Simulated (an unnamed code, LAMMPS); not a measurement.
# A ladder of settings on amorphous polyisobutylene (as short chains C22H46) at 540 K (136 atoms), part 2 of 3

One fixed geometry of amorphous polyisobutylene (as short chains C22H46) at 540 K (136 atoms) is solved on a ladder of settings. A setting counts as converged where the r.m.s. difference of forces stays under 1 % of the r.m.s. force.

unnamed code; Kohn-Sham DFT, PBE+D4, PAW (set soft_2), plane waves.

The cell: 44 C and 92 H. The network of contacts between molecules at the start is that of the classical potential that made the cell. The density was typed from a rule of thumb and may lie off the real one at this temperature. Only the Γ point is sampled in the main run, in a cell whose shortest periodic width is 11 Å.

So far. Step 4 (Support functions low): Forces differ from the reference by 5.7 meV/Å r.m.s., 0.56 % of their size, within a tolerance of 1 %; the energy by -3.2 meV/atom and the pressure by -0.033 GPa. It took 1.9 min and 10 cycles; the reference's time can't be set against it, since the two runs asked for unlike analyses.

## Step 5: R2SCAN+rVV10 (500 eV)

The model changes to r2SCAN+rVV10: the semilocal functional is swapped along with the treatment of dispersion, so the differences belong to both. Besides, the cutoff goes from 420 to 500 eV.

This step: Kohn-Sham DFT, r2SCAN+rVV10, PAW (set soft_2), plane waves (unnamed code).

Contents of input.yaml:

```yaml
crystal:
  lattice:
    - [11.10623, 0.0, 0.0]
    - [0.0, 11.10623, 0.0]
    - [0.0, 0.0, 11.10623]
  atoms:
    [... the 136 atom lines of step 3 ...]
kpoints:
  mp_grid: { grid: [1, 1, 1] }
hamiltonian:
  xc: r2scan
  dispersion: rvv10
scf:
  occupations: { method: fixed }
output:
  forces: true
  stress: true
  populations: true
  dos:
    method: { smearing: { sigma: 0.15 } }
    de: 0.1
    projected: { site_lists: { C: [C], H: [H] } }
  eigenvalues: true
```

Started as:

```console
$ dft run input.yaml --threads 4 --pin off --max-ram 8192MiB --backend cpu --events-out ev --progress --plain --runs-dir out
```

Numbers of over 12 decimals in the logs are rounded to 6 here.

Output:

```text
[...]
Crystal: 136 atoms, lattice volume = 1369.935 Å³
Basis set: ecut = 500 eV, 34889 PW (Γ), exchange–correlation on 384×384×384 points (64 copies of the dense FFT grid, shifted against one another)
Bands: 270, of which v1, the nominal top of the filled ones, is band 134 counted from 1 (133 counted from 0)
Symmetry: 1 space group operations
[...]
k-points: 1
[... 3 lines on functional and potentials left out ...]
rVV10 density: all electrons in the spheres
[...]
SCF iter   1: F=—  HF=-12544.381940 eV  |F-HF|=—  |Δ(HF+E_count)|=         —  Δρ=6.28e-3  dr2=4.53e-1  dr2_τ=9.29e0  ethr=1.77e-3  ⟨swp⟩=4.0  Hψ=934  notcnv=0  defer=131
[...]
SCF iter   8: F=—  HF=-12542.424781 eV  |F-HF|=—  |Δ(HF+E_count)|=   1.44e-5  Δρ=2.45e-6  dr2=1.27e-7  dr2_τ=7.20e-9  ethr=9.01e-10  ⟨swp⟩=2.0  Hψ=275  notcnv=0  defer=134
SCF iter   9: F=-12542.424783 eV  HF=-12542.424783 eV  |F-HF|=1.60e-7  |Δ(HF+E_count)|=   2.60e-6  Δρ=1.15e-6  dr2=2.38e-8  dr2_τ=2.43e-9  ethr=3.73e-11  ⟨swp⟩=19.0  Hψ=2210  notcnv=0
SCF 1 converged in 9 iterations: F = -12542.424783 eV  dr2 = 2.38e-8
[...]
SCF converged after 9 iterations
Free energy (F): -12542.424783 eV
[...]
Internal energy: -12542.424783 eV  (E = F + TS)
E sigma→0 (E₀):  -12542.424783 eV
Fermi energy:    -2.242340 eV
[...]
Σ components = -12542.424783   (vs F -12542.424783, Δ=0.00e0)
--- Forces (eV/Å), atoms counted from 1 ---
  atom   1  C     -0.11612505     1.44950393    -1.60958373
  atom   2  C      1.18618078    -0.16879212     1.06931572
  atom   3  C      0.19748644     0.99933720     1.26045077
  atom   4  C     -0.96890644    -1.22469690    -1.19792191
[...]
atom 136  H      0.33366839    -0.09108779     0.83722566
  max |Σ_I F_I| component: 6.99e-5 eV/Å
--- Stress (GPa, compression-positive) ---
       -0.284016      -0.443933       0.108834
       -0.443933       0.463897      -0.114131
        0.108834      -0.114131      -0.216374
  P = ⅓ Tr σ = -0.0122 GPa (-0.122 kbar)
--- Band table (eV) ---
[...]
--- Löwdin populations: 136 sites ---
  site symbol       q [e]
     0      C      4.4720
     1      C      4.2690
     2      C      3.9063
[...]
135      H      0.8130
  spilling = 0.011130 (of n_electrons = 268.000000)
```

The job ended after 3.5 min (4 threads of Arm Neoverse N1, shared host; peak memory 4.6 GiB).

Keys that differ from the reference: hamiltonian.dispersion = "rvv10" and hamiltonian.xc = "r2scan".

Forces differ from the reference by 107 meV/Å r.m.s., 10 % of their size; the pressure by -1.2 GPa and the gap by +0.38 eV. It took 3.5 min and 9 cycles; the reference's time can't be set against it, since the two runs asked for unlike analyses.

## Step 6: Cutoff 600 eV

A higher cutoff tests whether the basis of the reference is converged. It goes from 420 to 600 eV.

This step: Kohn-Sham DFT, PBE+D4, PAW (set soft_2), plane waves (unnamed code).

input.yaml, as its differences from that of step 5:

```diff
@@ -10,4 +10,4 @@
 hamiltonian:
-  xc: r2scan
-  dispersion: rvv10
+  xc: pbe
+  dispersion: d4
 scf:
@@ -23 +23,3 @@
   eigenvalues: true
+basis:
+  ecutwfc: "600 eV"
```

Output:

```text
[...]
Crystal: 136 atoms, lattice volume = 1369.935 Å³
Basis set: ecut = 600 eV, 45817 PW (Γ), exchange–correlation on 180×180×180 points (8 copies of the dense FFT grid, shifted against one another)
Bands: 270, of which v1, the nominal top of the filled ones, is band 134 counted from 1 (133 counted from 0)
Symmetry: 1 space group operations
[...]
k-points: 1
[...]
SCF iter   1: F=—  HF=-12522.060017 eV  |F-HF|=—  |Δ(HF+E_count)|=         —  Δρ=4.50e-3  dr2=2.92e-1  ethr=1.77e-3  ⟨swp⟩=4.0  Hψ=938  notcnv=0  defer=131
[...]
SCF iter   8: F=—  HF=-12522.070038 eV  |F-HF|=—  |Δ(HF+E_count)|=   8.24e-7  Δρ=2.78e-6  dr2=1.37e-7  ethr=3.14e-10  ⟨swp⟩=2.0  Hψ=276  notcnv=0  defer=133
SCF iter   9: F=-12522.070038 eV  HF=-12522.070038 eV  |F-HF|=3.53e-9  |Δ(HF+E_count)|=   6.78e-8  Δρ=6.51e-7  dr2=7.82e-9  ethr=3.73e-11  ⟨swp⟩=20.0  Hψ=2095  notcnv=0
SCF 1 converged in 9 iterations: F = -12522.070038 eV  dr2 = 7.82e-9
[...]
SCF converged after 9 iterations
Free energy (F): -12522.070038 eV
[...]
Internal energy: -12522.070038 eV  (E = F + TS)
E sigma→0 (E₀):  -12522.070038 eV
Fermi energy:    -1.991118 eV
[...]
Σ components = -12522.070038   (vs F -12522.070038, Δ=0.00e0)
--- Forces (eV/Å), atoms counted from 1 ---
  atom   1  C     -0.10620802     1.36017543    -1.72247065
  atom   2  C      1.18516837    -0.24092141     1.11571465
  atom   3  C      0.22645777     0.94580078     1.28779970
  atom   4  C     -0.87819497    -1.09644782    -1.18453377
[...]
atom 136  H      0.45193786    -0.09387889     0.97987879
  max |Σ_I F_I| component: 2.27e-5 eV/Å
--- Stress (GPa, compression-positive) ---
        0.897119      -0.451997       0.098570
       -0.451997       1.654995      -0.092146
        0.098570      -0.092146       0.972138
  P = ⅓ Tr σ = 1.1748 GPa (11.748 kbar)
--- Band table (eV) ---
[...]
--- Löwdin populations: 136 sites ---
  site symbol       q [e]
     0      C      4.4774
     1      C      4.2764
     2      C      3.9141
[...]
135      H      0.8113
  spilling = 0.010957 (of n_electrons = 268.000000)
```

The job ended after 39 s (4 threads; peak memory 2.1 GiB; 2.5 min of CPU time).

Forces differ from the reference by 4.8 meV/Å r.m.s., 0.47 % of their size, within a tolerance of 1 %; the energy by -2.7 meV/atom and the pressure by -0.030 GPa.

## Step 7: Accuracy high

The program's preset is set to high. The cutoff stays at 420 eV, so this doesn't test the plane-wave basis.

input.yaml, as its differences from that of step 6:

```diff
@@ -19,3 +19,3 @@
   dos:
-    method: { smearing: { sigma: 0.15 } }
+    method: { smearing: { sigma: 0.1 } }
     de: 0.1
@@ -23,3 +23,2 @@
   eigenvalues: true
-basis:
-  ecutwfc: "600 eV"
+accuracy: high
```

Output:

```text
[...]
Crystal: 136 atoms, lattice volume = 1369.935 Å³
Basis set: ecut = 420 eV, 26865 PW (Γ), exchange–correlation on 180×180×180 points (8 copies of the dense FFT grid, shifted against one another)
Bands: 270, of which v1, the nominal top of the filled ones, is band 134 counted from 1 (133 counted from 0)
Symmetry: 1 space group operations
[...]
k-points: 1
[...]
SCF iter   1: F=—  HF=-12521.698739 eV  |F-HF|=—  |Δ(HF+E_count)|=         —  Δρ=4.36e-3  dr2=2.88e-1  ethr=1.77e-3  ⟨swp⟩=4.0  Hψ=932  notcnv=0  defer=131
[...]
SCF iter  10: F=—  HF=-12521.707250 eV  |F-HF|=—  |Δ(HF+E_count)|=   1.25e-9  Δρ=2.66e-7  dr2=1.40e-9  ethr=1.00e-12  ⟨swp⟩=5.0  Hψ=951  notcnv=0
SCF iter  11: F=-12521.707250 eV  HF=-12521.707250 eV  |F-HF|=4.18e-11  |Δ(HF+E_count)|=  2.20e-10  Δρ=8.48e-8  dr2=1.33e-10  ethr=1.00e-12  ⟨swp⟩=5.0  Hψ=949  notcnv=0
SCF 1 converged in 11 iterations: F = -12521.707250 eV  dr2 = 1.33e-10
[...]
SCF converged after 11 iterations
Free energy (F): -12521.707250 eV
[...]
Internal energy: -12521.707250 eV  (E = F + TS)
E sigma→0 (E₀):  -12521.707250 eV
Fermi energy:    -1.990527 eV
[...]
Σ components = -12521.707250   (vs F -12521.707250, Δ=0.00e0)
--- Forces (eV/Å), atoms counted from 1 ---
  atom   1  C     -0.11096979     1.35446541    -1.72960873
  atom   2  C      1.19021898    -0.24470743     1.12469178
  atom   3  C      0.22534145     0.94647887     1.28643477
  atom   4  C     -0.87216855    -1.09199615    -1.17966077
[...]
atom 136  H      0.45691754    -0.09369277     0.98582605
  max |Σ_I F_I| component: 7.39e-6 eV/Å
--- Stress (GPa, compression-positive) ---
        0.923539      -0.455379       0.096798
       -0.455379       1.688222      -0.092923
        0.096797      -0.092923       1.002719
  P = ⅓ Tr σ = 1.2048 GPa (12.048 kbar)
--- Band table (eV) ---
[...]
--- Löwdin populations: 136 sites ---
  site symbol       q [e]
     0      C      4.4777
     1      C      4.2766
     2      C      3.9141
[...]
135      H      0.8112
  spilling = 0.010960 (of n_electrons = 268.000000)
```

It took 35 s on 4 threads; peak memory 1.6 GiB.

Forces differ from the reference by 0.005 meV/Å r.m.s., 5.0e-4 % of their size, well within a tolerance of 1 %.

## Step 8: Cutoff 200 eV

The basis is cut, and this run measures the price in accuracy. It goes from 420 to 200 eV.

input.yaml, as its differences from that of step 7:

```diff
@@ -19,3 +19,3 @@
   dos:
-    method: { smearing: { sigma: 0.1 } }
+    method: { smearing: { sigma: 0.08 } }
     de: 0.1
@@ -23,2 +23,3 @@
   eigenvalues: true
-accuracy: high
+basis:
+  ecutwfc: "200 eV"
```

Output:

```text
Warning: basis.ecutwfc = 200 eV is below the records' recommended 420 eV, and the density's cutoff is lower with it unless basis.ecutrho_ratio is high enough to keep the records' density cutoff: compare with a run at a higher cutoff
[...]
Crystal: 136 atoms, lattice volume = 1369.935 Å³
Basis set: ecut = 200 eV, 8829 PW (Γ), exchange–correlation on 108×108×108 points (8 copies of the dense FFT grid, shifted against one another)
Bands: 270, of which v1, the nominal top of the filled ones, is band 134 counted from 1 (133 counted from 0)
Symmetry: 1 space group operations
[...]
k-points: 1
[...]
SCF iter   1: F=—  HF=-12436.530313 eV  |F-HF|=—  |Δ(HF+E_count)|=         —  Δρ=3.46e-2  dr2=7.12e0  ethr=1.77e-3  ⟨swp⟩=4.0  Hψ=930  notcnv=0  defer=129
[...]
SCF iter   9: F=-12435.740193 eV  HF=-12435.740193 eV  |F-HF|=5.18e-9  |Δ(HF+E_count)|=   6.03e-8  Δρ=7.50e-7  dr2=1.34e-8  ethr=3.73e-11  ⟨swp⟩=17.0  Hψ=2115  notcnv=0
SCF 1 converged in 9 iterations: F = -12435.740193 eV  dr2 = 1.34e-8
[...]
SCF converged after 9 iterations
Free energy (F): -12435.740193 eV
[...]
Internal energy: -12435.740193 eV  (E = F + TS)
E sigma→0 (E₀):  -12435.740193 eV
Fermi energy:    -1.825987 eV
[...]
--- Forces (eV/Å), atoms counted from 1 ---
  atom   1  C      0.71505376     2.00254934    -0.66994727
  atom   2  C      0.42240369     0.41128270    -0.06390955
  atom   3  C      0.22161329     0.66264457     1.33386013
  atom   4  C     -1.56085795    -1.57161766    -2.03238739
  atom   5  C      0.16852899     0.33706100     0.77576564
  atom   6  C     -0.29252079     0.56778244     1.13142131
  atom   7  C     -0.71539566    -0.33436161    -0.19899016
  atom   8  C      1.04502044     3.19750993    -1.60768962
  atom   9  C      2.38957197    -0.64446995     0.66945285
  atom  10  C     -0.56865020    -1.05919658    -0.16311929
  atom  11  C     -1.08685068    -1.50124706    -0.03086867
  atom  12  C      1.95250784     1.27565993     3.66838411
  atom  13  C     -1.36802390     1.08912412    -0.89127473
  atom  14  C      1.43336077    -0.62894164     1.02742533
[...]
atom 135  H      0.54765109    -0.06149908     0.27072612
  atom 136  H      0.40815485    -0.10264724     0.94159505
  max |Σ_I F_I| component: 8.08e-5 eV/Å
--- Stress (GPa, compression-positive) ---
        4.628043      -0.233076       0.121726
       -0.233076       5.265307      -0.039835
        0.121726      -0.039835       4.563376
  P = ⅓ Tr σ = 4.8189 GPa (48.189 kbar)
--- Band table (eV) ---
[...]
--- Löwdin populations: 136 sites ---
  site symbol       q [e]
     0      C      4.4805
     1      C      4.2762
     2      C      3.9074
[...]
135      H      0.8106
  spilling = 0.010661 (of n_electrons = 268.000000)
```

Elapsed: 15 s, on 4 threads; peak memory 0.63 GiB.

The program notes that the cutoff lies under the one recommended for these potentials.

Forces differ from the reference by 394 meV/Å r.m.s., 38 % of their size, far over a tolerance of 1 %; the energy by +632 meV/atom, the pressure by +3.6 GPa and the gap by -0.17 eV. The setting is coarser than the default on purpose.

## Step 9: K-mesh 2×2×2

Large cells are often run on few k-points; this run checks whether the reference had enough.

input.yaml, the sections that differ from step 8:

```yaml
kpoints:
  mp_grid: { grid: [2, 2, 2] }
output:
  forces: true
  stress: true
  populations: true
  dos:
    method: { smearing: { sigma: 0.1 } }
    de: 0.1
    projected: { site_lists: { C: [C], H: [H] } }
  eigenvalues: true
# crystal, hamiltonian, scf: as in step 8
# basis: removed
```

Output:

```text
[...]
Crystal: 136 atoms, lattice volume = 1369.935 Å³
Basis set: ecut = 420 eV, 26865 PW (Γ), exchange–correlation on 150×150×150 points (8 copies of the dense FFT grid, shifted against one another)
Bands: 270, of which v1, the nominal top of the filled ones, is band 134 counted from 1 (133 counted from 0)
Symmetry: 1 space group operations
[...]
k-points: 8
[...]
SCF iter   1: F=—  HF=-12521.709700 eV  |F-HF|=—  |Δ(HF+E_count)|=         —  Δρ=4.35e-3  dr2=2.88e-1  ethr=1.77e-3  ⟨swp⟩=4.0  Hψ=7475  notcnv=0  defer=1047
[...]
SCF iter   8: F=—  HF=-12521.718004 eV  |F-HF|=—  |Δ(HF+E_count)|=   8.11e-7  Δρ=2.76e-6  dr2=1.36e-7  ethr=3.73e-11  ⟨swp⟩=20.5  Hψ=16836  notcnv=0
SCF iter   9: F=-12521.718004 eV  HF=-12521.718004 eV  |F-HF|=3.34e-9  |Δ(HF+E_count)|=   6.71e-8  Δρ=6.33e-7  dr2=7.56e-9  ethr=3.73e-11  ⟨swp⟩=5.0  Hψ=7607  notcnv=0
SCF 1 converged in 9 iterations: F = -12521.718004 eV  dr2 = 7.56e-9
[...]
SCF converged after 9 iterations
Free energy (F): -12521.718004 eV
[...]
Internal energy: -12521.718004 eV  (E = F + TS)
E sigma→0 (E₀):  -12521.718004 eV
Fermi energy:    -1.991210 eV
[...]
Σ components = -12521.718004   (vs F -12521.718004, Δ=0.00e0)
--- Forces (eV/Å), atoms counted from 1 ---
  atom   1  C     -0.11034006     1.34874442    -1.73028370
  atom   2  C      1.19629055    -0.24836241     1.12518341
  atom   3  C      0.22007436     0.94921117     1.28270446
  atom   4  C     -0.87213895    -1.09343860    -1.17741142
[...]
atom 136  H      0.45700043    -0.09322102     0.98611780
  max |Σ_I F_I| component: 2.04e-5 eV/Å
--- Stress (GPa, compression-positive) ---
        0.910876      -0.456473       0.100121
       -0.456473       1.691906      -0.092594
        0.100121      -0.092595       1.001964
  P = ⅓ Tr σ = 1.2016 GPa (12.016 kbar)
--- Band table (eV; the first three rows and the last of 8) ---
[...]
--- Löwdin populations: 136 sites ---
  site symbol       q [e]
     0      C      4.4777
     1      C      4.2766
     2      C      3.9141
[...]
135      H      0.8112
  spilling = 0.010964 (of n_electrons = 268.000000)
```

Elapsed: 3.7 min, on 4 threads; peak memory 6.9 GiB; 15 min of CPU time.

Forces differ from the reference by 2.9 meV/Å r.m.s., 0.29 % of their size, well within a tolerance of 1 %; the energy by -0.079 meV/atom. It took 3.7 min and 9 cycles; the reference's time can't be set against it, since the two runs asked for unlike analyses.

## Step 10: Other settings

Changed here: hamiltonian.pseudopotentials.kind = "nc" and scf.convergence.dr2_threshold = 1e-06.

This step: Kohn-Sham DFT, PBE+D4, norm-conserving pseudopotentials, plane waves (unnamed code).

input.yaml, as its differences from that of step 9:

```diff
@@ -8,3 +8,3 @@
 kpoints:
-  mp_grid: { grid: [2, 2, 2] }
+  mp_grid: { grid: [1, 1, 1] }
 hamiltonian:
@@ -12,4 +12,6 @@
   dispersion: d4
+  pseudopotentials: { kind: nc }
 scf:
   occupations: { method: fixed }
+  convergence: { dr2_threshold: 1.0e-06 }
 output:
@@ -19,3 +21,3 @@
   dos:
-    method: { smearing: { sigma: 0.1 } }
+    method: { smearing: { sigma: 0.15 } }
     de: 0.1
```

Output:

```text
Warning: scf.convergence.dr2_threshold = 1e-6 eV is looser than this run's default, which is 1e-7 eV or tighter. The error in the forces grows as the threshold's square root, so leave the key out unless less accurate forces are enough
Warning: output.stress: scf.convergence.dr2_threshold = 1e-6 eV is looser than the 1.08e-8 eV advised for a printed stress (1e-10 eV for each atom of the cell: 136, of which 108 are counted). What an SCF threshold leaves in a stress goes as its square root, and in the free energy as the threshold itself, and one threshold admits the most on a small cell: [...]
[...]
Crystal: 136 atoms, lattice volume = 1369.935 Å³
Basis set: ecut = 1115.666836 eV, 115937 PW (Γ), exchange–correlation on 250×250×250 points (8 copies of the dense FFT grid, shifted against one another)
Bands: 270, of which v1, the nominal top of the filled ones, is band 134 counted from 1 (133 counted from 0)
Symmetry: 1 space group operations
[...]
k-points: 1
[...]
SCF iter   1: F=—  HF=-8767.885300 eV  |F-HF|=—  |Δ(HF+E_count)|=         —  Δρ=1.14e-1  dr2=2.01e2  ethr=3.10e-3  ⟨swp⟩=5.0  Hψ=1096  notcnv=0  defer=128
[...]
SCF iter   9: F=—  HF=-8697.830105 eV  |F-HF|=—  |Δ(HF+E_count)|=   1.07e-5  Δρ=8.16e-6  dr2=1.15e-6  ethr=3.73e-10  ⟨swp⟩=21.0  Hψ=2935  notcnv=0
SCF iter  10: F=-8697.830104 eV  HF=-8697.830105 eV  |F-HF|=1.15e-7  |Δ(HF+E_count)|=   8.28e-7  Δρ=2.26e-6  dr2=9.70e-8  ethr=3.73e-10  ⟨swp⟩=8.0  Hψ=1308  notcnv=0
SCF 1 converged in 10 iterations: F = -8697.830104 eV  dr2 = 9.70e-8
SCF converged after 10 iterations
Free energy (F): -8697.830104 eV
[...]
Internal energy: -8697.830104 eV  (E = F + TS)
E sigma→0 (E₀):  -8697.830104 eV
Fermi energy:    -1.988046 eV
[...]
Σ components = -8697.830104   (vs F -8697.830104, Δ=0.00e0)
--- Forces (eV/Å), atoms counted from 1 ---
  atom   1  C     -0.10886871     1.35858563    -1.71102385
  atom   2  C      1.18489251    -0.23624020     1.11293233
  atom   3  C      0.22777578     0.94464220     1.29085505
  atom   4  C     -0.88101517    -1.10135964    -1.18311172
[...]
atom 136  H      0.44647696    -0.09451722     0.97415043
  max |Σ_I F_I| component: 7.92e-5 eV/Å
--- Stress (GPa, compression-positive) ---
        0.883114      -0.449581       0.101208
       -0.449581       1.640667      -0.093644
        0.101208      -0.093644       0.959909
  P = ⅓ Tr σ = 1.1612 GPa (11.612 kbar)
--- Band table (eV) ---
[...]
--- Löwdin populations: 136 sites ---
  site symbol       q [e]
     0      C      4.4492
     1      C      4.2574
     2      C      3.9133
[...]
135      H      0.8190
  spilling = 0.011722 (of n_electrons = 268.000000)
```

It took 1.7 min on 4 threads; peak memory 4.4 GiB.

The program notes that the SCF threshold is loose for forces and the SCF threshold is loose for the stress.

Forces differ from the reference by 7.3 meV/Å r.m.s., 0.71 % of their size; the pressure by -0.044 GPa. It took 1.7 min and 10 cycles; the reference's time can't be set against it, since the two runs asked for unlike analyses.

## Step 11: What each setting buys

Differences are against the plane-wave reference (Kohn-Sham DFT, PBE+D4, PAW (set soft_2), plane waves), whose r.m.s. force component is 1.03 eV/Å. Energies are set beside the reference only for runs with its functional, potentials and electron count. The program adds a Pulay correction for the finite basis to its stress, so pressure follows the cutoff otherwise than in a code without one. Times are for 4 threads of Arm Neoverse N1, shared host. The reference's time includes grids, which some other runs skip.

```tsv
run	Δ force, r.m.s. (meV/Å)	share of r.m.s. force (%)	Δ energy (meV/atom)	Δ pressure (GPa)	Δ gap (eV)	cycles	time	host memory (GiB)
reference	-	-	-	-	-	9	31 s	1.4
support functions low	5.71	0.556	-3.23	-0.033	-1.0e-4	10	1.9 min	1.8
r2SCAN+rVV10 (500 eV)	107	10.4	-	-1.22	0.382	9	3.5 min	4.6
cutoff 600 eV	4.83	0.470	-2.67	-0.0301	2.0e-4	9	39 s	2.1
accuracy high	0.005	5.0e-4	0	0	0	11	35 s	1.6
cutoff 200 eV	394	38.4	632	3.61	-0.168	9	15 s	0.63
k-mesh 2×2×2	2.93	0.285	-0.0791	-0.0032	7.0e-4	9	3.7 min	6.9
hamiltonian.pseudopotentials.kind = "nc" and scf.convergence.dr2_threshold = 1e-06	7.29	0.709	-	-0.0436	0.0034	10	1.7 min	4.4
```

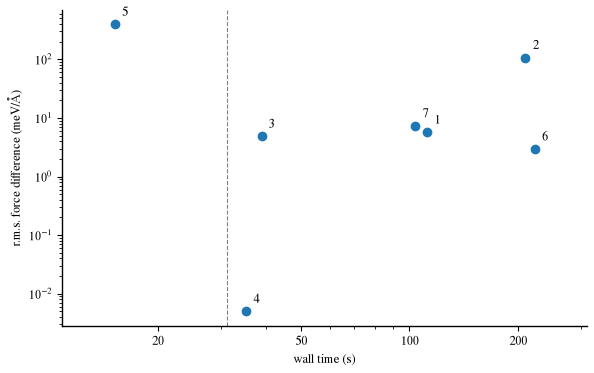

Force difference from the reference against wall time; the dashed line marks the reference's time. Points: 1 support functions low; 2 r2SCAN+rVV10 (500 eV); 3 cutoff 600 eV; 4 accuracy high; 5 cutoff 200 eV; 6 k-mesh 2×2×2; 7 hamiltonian.pseudopotentials.kind = "nc" and scf.convergence.dr2_threshold = 1e-06.

(Continued in part 3 of 3.)

[Logs are printed without paths, hosts, clocks, repeated set-up lines and the standing remarks that a program may print on its own settings, such as how far it seeks lower states.]

[Hosts, paths, dates, database ids (printed as entryN), source tags and the programs' standing remarks are cut or masked in the printed files.]
